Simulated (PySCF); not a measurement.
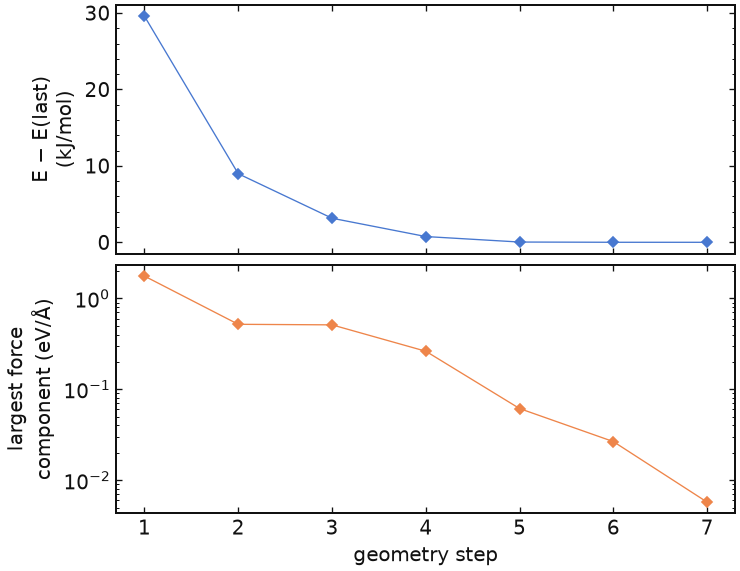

History of a geometry optimisation. The run: Se(OH)2 (SMILES O[Se]O), by RKS-based PBE0, Se def2-TZVP, O def2-TZVP, H def2-TZVP; non-relativistic Hamiltonian; density fitting (PySCF 2.14.0). The start has point group C2h, which is kept. A held symmetry can leave a saddle point.

The optimisation met its thresholds at geometry 7, counting the start as the first. The energy fell by about 30 kJ/mol from the first step to the last. The largest force component goes from about 1.8 eV/Å at the start to 6 × 10⁻³ eV/Å at the end.

Run time: the PySCF run behind this (5 atoms in its input) took 7.4 s of wall time on 4 threads (processor not recorded).
